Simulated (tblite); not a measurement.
## Run report: CAlFO₂, polarizability calculation

The run: polarizability calculation of CAlFO₂. Method and program: GFN1-xTB, R-SCC (tblite 0.8.0).

The geometry comes from this level: GFN2-xTB.

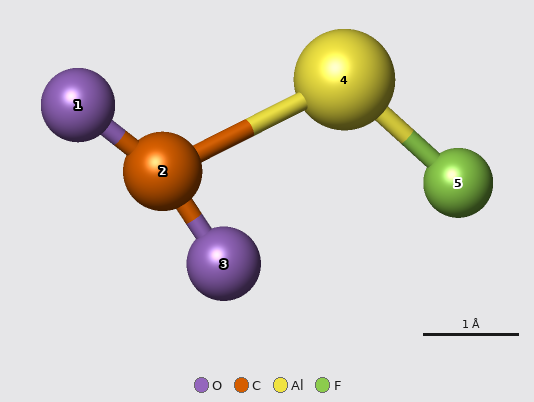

Fig. 1: The structure (ball-and-stick view, seen at a tilt; atoms are numbered from 1 in the order of the input). Sticks mark near contacts. Bond lengths as drawn: Al–C 2.27 Å, Al–F 1.64 Å and C–O 1.16 to 1.17 Å.

## Key numbers

- outcome: converged
- total energy: −18.070075 hartree
- basis functions: 25
- largest force: 1.648 eV/Å
- HOMO: −12.05 eV
- LUMO: −8.23 eV
- dipole moment: 3.23 D
- hardware: 1 thread of Intel Xeon @ 2.70GHz, 189 GiB of memory available, shared host
- peak memory: 0.068 GiB

## Input file (script.py)
```python
import json
import numpy as np
from tblite.interface import Calculator
from tblite.library import ffi
from tblite.interface import symbols_to_numbers

symbols = list(map(str, np.loadtxt("input.xyz", skiprows=2, usecols=0, dtype=str, ndmin=1)))
numbers = np.array(symbols_to_numbers(symbols))
positions = np.loadtxt("input.xyz", skiprows=2, usecols=(1, 2, 3), ndmin=2) / 0.52917721

def dipole(field):
    calculator = Calculator("GFN1-xTB", numbers, positions, charge=0, uhf=0)
    calculator.set("verbosity", 0)
    calculator.set("accuracy", 0.01)
    calculator.add("electric-field", ffi.new("double[3]", list(field)))
    return calculator.singlepoint()

F = 0.001  # field step, atomic units
res = dipole([0.0, 0.0, 0.0])
alpha = np.array([(dipole(F * v).get('dipole') - dipole(-F * v).get('dipole')) / (2 * F) for v in np.eye(3)])
print(f"E = {res.get('energy'):.8f} Eh")
print("polarizability tensor (bohr^3)")
for row in alpha:
    print("".join(f"{v:12.4f}" for v in row))
w = np.linalg.eigvalsh((alpha + alpha.T) / 2)
print("principal values", np.round(w, 3), " isotropic %.3f" % w.mean())
out = {k: np.asarray(res.get(k)).tolist() for k in ("energy", "gradient", "charges", "dipole", "orbital-energies", "orbital-occupations")}
out.update(symbols=symbols, positions=(positions * 0.529177210903).tolist(), alpha=alpha.tolist())
json.dump(out, open("results.json", "w"))
```

## File input.xyz
```
5

O      1.258840    -0.927790     1.280060
C      0.419030    -0.785420     0.496240
O     -0.446830    -1.026610    -0.256830
Al    -0.017610     1.333020    -0.197490
F     -1.213430     1.406800    -1.321980
```

Launch command:
```bash
python script.py
```

## The program's output
```
E = -18.07007474 Eh
polarizability tensor (bohr^3)
     31.6091     -4.0155      4.1644
     -4.0155     45.8766     -6.1950
      4.1644     -6.1951     32.1223
principal values [27.55  32.266 49.792]  isotropic 36.536
```

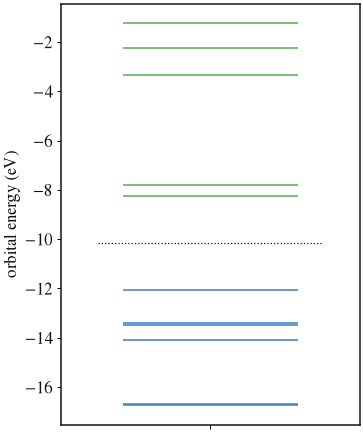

Fig. 2: Orbital energies near the frontier; the dotted line parts filled from empty levels, and levels within 0.02 eV of each other stand side by side. Highest filled −12.05 eV, lowest empty −8.23 eV, 3.82 eV apart.

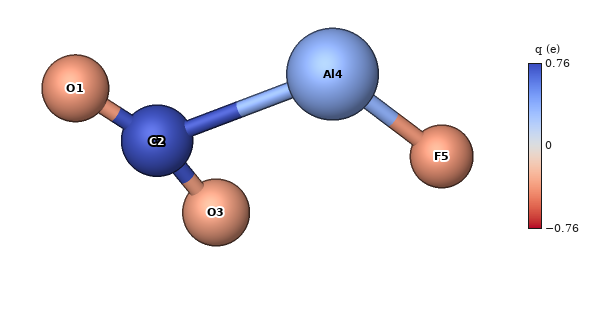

Fig. 3: Mulliken charges, as the colour of each atom (ball-and-stick view, seen at an oblique angle; atoms are numbered from 1 in the order of the input). By element: O −0.37 to −0.34, C +0.73, Al +0.36 and F −0.37 e.

The tblite run behind this (5 atoms in its input) took 0.28 s (wall time) on one thread of Intel Xeon at 2.7 GHz. The machine was shared, so the time is rough.
